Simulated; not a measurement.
# CaTiO₃: crystal structure

CaTiO₃, cubic, space group Pm3̄m (No. 221), with a = 3.842 Å. Cell and atoms were relaxed with PBEsol.

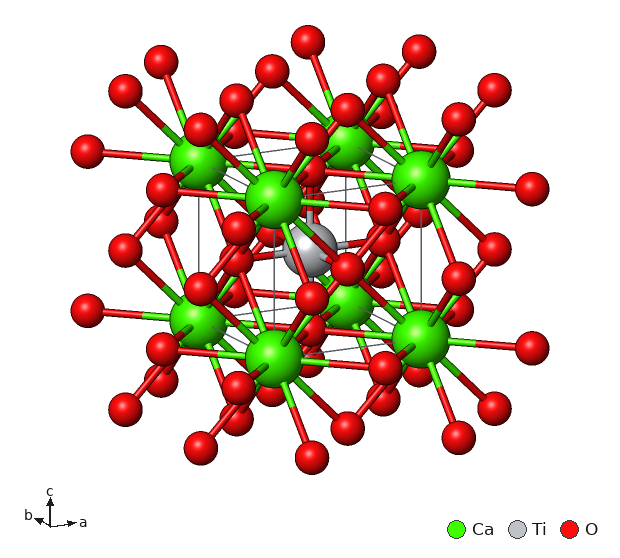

The frame is the conventional cell. Atoms beyond the cell are drawn where they complete the neighbours of those inside.

**How many O atoms surround each Ca, and how are they arranged?** Twelve O, at the corners of a regular cuboctahedron, 2.72 Å away.

**By how many O atoms is Ti surrounded, and in which shape?** Six O, at the corners of a regular octahedron, 1.92 Å away.

Cost of the run (cell relaxation, PBEsol, CaTiO3, 5 atoms, k-mesh 8×8×8, cutoff 420 eV): 4.8 s of wall time on 8 threads of Intel Xeon at 2.70GHz, shared host.
